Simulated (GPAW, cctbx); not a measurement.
## Na2CoHgI6: deformation density and structure factors from DFT

Question: by how much does bonding change the X-ray structure factors of Na2CoHgI6, and what does a routine refinement make of it?

The start was made by putting kin elements into a known structure type; the compound need not exist, or be stable, in this form. All numbers below are calculated.

## Step 1: Relax the structure

The density hangs on the geometry, so cell and atoms are relaxed first, with the symmetry held. The cutoff is set higher than for the density because stress converges slowly with plane waves.

Settings: GPAW 26.7.0, PBE, 570 eV, 2×2×2 k-points, Fermi–Dirac width 0.05 eV, spin-polarised, BFGS to 0.03 eV/Å.

```text
cell
1.0
     0.000000000    5.699500000    5.699500000
     5.699500000    0.000000000    5.699500000
     5.699500000    5.699500000    0.000000000
Hg I Co Na
1 6 1 2
Direct
0.500000000 0.500000000 0.500000000
0.786100000 0.213900000 0.213900000
0.786100000 0.213900000 0.786100000
0.213900000 0.786100000 0.213900000
0.786100000 0.786100000 0.213900000
0.213900000 0.786100000 0.786100000
0.213900000 0.213900000 0.786100000
0.000000000 0.000000000 0.000000000
0.750000000 0.750000000 0.750000000
0.250000000 0.250000000 0.250000000
```

```console
$ OMP_NUM_THREADS=1 mpirun -n 4 gpaw python run.py > gpaw.log
```

```text
BFGS:    0      -23.520594        2.349164
BFGS:    1      -23.976390        1.882688
BFGS:    2      -24.868067        0.326330
BFGS:    3      -24.901042        0.077971
...
BFGS:    6      -24.903019        0.042424
BFGS:    7      -24.903480        0.031718
BFGS:    8      -24.903155        0.026297
cell  8.0944 8.0944 8.0944  60.00 60.00 60.00
volume 375.001 A^3, largest force 0.026 eV/A, largest stress 0.06 GPa
```

After 8 steps the volume has changed by +1.3 % and the energy by -1.383 eV; the largest stress left is 0.06 GPa. It took 4.1 min on 4 cores of Arm Neoverse V2 (shared host), peak memory 1.6 GiB.

Relaxed structure: Fm-3m (no. 225), a = 11.4472 Å, b = 11.4472 Å, c = 11.4472 Å, α = 90.00°, β = 90.00°, γ = 90.00°.

```
atom  mult.       x    y    z
 Hg1      4     1/2    0    0
  I1     24  0.2321    0    0
 Co1      4       0    0    0
 Na1      8     1/4  1/4  3/4
```

## Step 2: Density and charge transfer

X-rays see the whole electron density, so the PAW density is rebuilt with its core regions. Subtracting spherical free atoms from the same code cancels the cores and leaves the deformation density Δρ, the part due to bonding.

Settings: PBE, 450 eV, 3×3×3 k-points, Fermi–Dirac width 0.05 eV, spin-polarised; primitive cell of 10 atoms.

```console
$ OMP_NUM_THREADS=1 mpirun -n 4 gpaw python run.py > gpaw.log
```

```text
|iter:   1|       0s |  -27.167904 | -0.23 |       |  +2.0026|
|iter:   2|       2s |  -24.983540 | -1.30 | -1.07 |  +1.9058|
|iter:   3|       4s |  -24.635023 | -2.00 | -1.20 |  +1.7587|
...
|iter:  13|      24s |  -24.626518c| -5.94 | -3.55 |  +0.3962|
|iter:  14|      26s |  -24.626520c| -6.63 | -4.10c|  +0.3980|
|iter:  15|      28s |  -24.626522c| -7.46c| -4.53c|  +0.3974|
```

```text
grid (80, 80, 80)  electrons 447.000  moved by bonding 1.875 e
deformation density beyond 0.5 A of the nuclei: max 0.638, min -0.779 e/A^3
atom        x       y       z   Voronoi charge  moment
Hg1    0.5000  0.5000  0.5000      0.262      -0.01
I 2    0.7679  0.2321  0.2321     -0.147      -0.00
I 3    0.7679  0.2321  0.7679     -0.147      -0.00
I 4    0.2321  0.7679  0.2321     -0.147      -0.00
I 5    0.7679  0.7679  0.2321     -0.147      -0.00
I 6    0.2321  0.7679  0.7679     -0.147      -0.00
I 7    0.2321  0.2321  0.7679     -0.147      -0.00
Co8    0.0000  0.0000  0.0000     -0.165       0.41
Na9    0.7500  0.7500  0.7500      0.391      -0.00
Na10   0.2500  0.2500  0.2500      0.391      -0.00
mean inner potential of superposed free atoms 11.759 V
total magnetic moment 0.397 muB
```

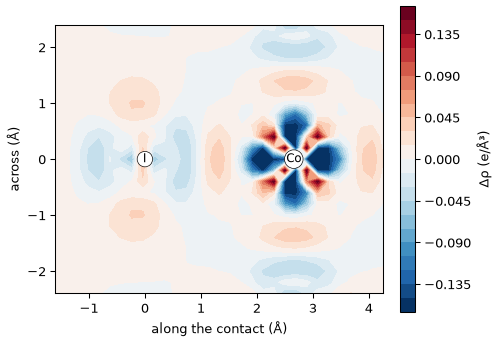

Deformation density in a plane through the shortest contact of the I atom at the origin; red gains electrons, blue loses them.

Co gains most (-0.17 e) and Na loses most (+0.39 e), which isn't the order of electronegativity: valence and coordination count too, and Voronoi cells cut space at the midplane whatever the atoms' sizes. Such charges fall far short of formal ones, since overlapping free atoms already put density on their neighbours. Along the shortest contact from the I atom at the map's origin, I–Co at 2.66 Å, Δρ is +0.04 e/Å³ at the midpoint: little piles up between the atoms. At the midpoints of other shortest contacts it is +0.01 (Hg–I, 3.07 Å) e/Å³. Point values carry grid noise of about 0.01 e/Å³. The cell's moment is 0.40 μB; the largest inside an atomic sphere is 0.41 μB. The run needed 15 iterations, 37 s.

## Step 3: From the density to structure factors

The Fourier components of Δρ, added to those of the free atoms, give the static X-ray structure factors; the Mott–Bethe relation turns them into the Fourier components V of the potential that fast electrons feel.

```text
static structure factors of the conventional cell: F in electrons, V (Mott-Bethe) in volts
   h  k  l      d  |F| table  |F| free   |F| DFT   change   |V| free  |V| DFT  change %
   1  1  1  6.6090    71.958    71.755    70.608   -1.147     0.304    0.151    -50.4
   0  2  0  5.7236   738.258   738.347   740.027    1.679     3.634    3.465     -4.6
   0  2  2  4.0472   106.638   106.503   104.470   -2.032     0.340    0.442     29.9
   1  3  1  3.4515   237.350   237.325   236.214   -1.112     0.721    0.761      5.6
   2  2  2  3.3045   759.530   760.182   760.279    0.097     4.667    4.664     -0.1
   0  4  0  2.8618  1459.287  1459.550  1460.055    0.504     7.167    7.155     -0.2
   1  3  3  2.6262   378.325   378.696   378.056   -0.641     1.392    1.406      1.0
   0  4  2  2.5597   607.395   607.509   608.163    0.653     2.504    2.491     -0.5
   2  4  2  2.3366    67.286    66.283    67.982    1.699     0.083    0.054    -34.3
   3  3  3  2.2030   505.325   505.869   505.600   -0.270     1.877    1.881      0.2
   1  5  1  2.2030    63.353    63.207    63.448    0.241     0.675    0.672     -0.5
   0  4  4  2.0236  1281.321  1280.913  1280.547   -0.366     5.293    5.297      0.1
   1  5  3  1.9349    79.477    79.670    79.615   -0.055     0.009    0.008        -
   2  4  4  1.9079   524.245   524.016   524.012   -0.003     1.852    1.852      0.0
```

The largest X-ray change is -2.03 e on 022, 1.9 % of |F|. For electrons V goes as (Z − F)/g², so a change of F counts against Z − F, which is small at low angle and wherever the atoms' terms cancel: |V| of 111 moves by -50.4 % (0.30 to 0.15 V) against -1.6 % in |F|. These compare absolute values; so weak a component may also change sign. The tabulated Hartree–Fock atoms differ from the free DFT atoms by up to 1.00 e, so the choice of reference atom matters too.

## Step 4: Refining ordinary atoms against data with bonding

Routine crystallography fits spherical atoms. To see the bias, intensities are simulated from tabulated atoms plus the DFT change ΔF, so that bonding alone can misfit (12626 reflections of the full sphere, merged to the counts below, to 0.5 Å, 1 % proportional noise plus counting noise, assumed isotropic U as listed, Δρ smeared by the mean U) and refined with cctbx over different ranges.

```
                    range  data      R1  GooF  U Hg1 (true 0.004)  U I1 (true 0.0047)  U Co1 (true 0.0061)  U Na1 (true 0.008)  largest shift (Å)  Δρ max, min (e/Å³)
                 all data   372  0.0025  1.06              0.0040              0.0047               0.0061              0.0079             0.0000         0.56, -0.60
 low resolution, d > 0.84    96  0.0020  1.15              0.0040              0.0047               0.0061              0.0078             0.0001         0.15, -0.11
     high order, d < 0.75   244  0.0028  1.00              0.0040              0.0047               0.0062              0.0080             0.0000         0.36, -0.53
occupancies free, d > 0.7   154  0.0022  1.19              0.0040              0.0047               0.0062              0.0082             0.0001         0.28, -0.32
```

With all data GooF is 1.06, so at this noise the bonding hardly shows; the top residual peak lies 0.57 Å from Co and 2.38 Å from I. No U is off by more than 3 s.u. at low resolution. With Hg1 held at 1 and the scale free, the other occupancies refine to I1 1.000(0.001), Co1 1.003(0.003) and Na1 1.006(0.005), within three s.u. of full.

## Step 5: Answer

Bonding moves 1.88 e in the primitive cell of Na2CoHgI6 and changes the structure factors of the conventional cell in the table above by at most 2.03 e (022, 1.9 %), and among reflections above 2 % of the strongest by up to 2.6 % (242). The shortest bond, I–Co, has Δρ = +0.04 e/Å³ at its midpoint. With all data GooF is 1.06, so at this noise the bonding hardly shows. Limits: static density, frozen cores, no spin–orbit coupling; a ferromagnetic start is the only order tried, and the real ground state may be antiferromagnetic or insulating.

[Outputs are excerpts: Python notices, other lines and further rows are left out; steps that failed or that the build refused (PBEsol, TPSS) are not shown.]

[Logs are printed without paths, hosts, clocks, repeated set-up lines and the standing remarks that a program may print on its own settings, such as how far it seeks lower states.]
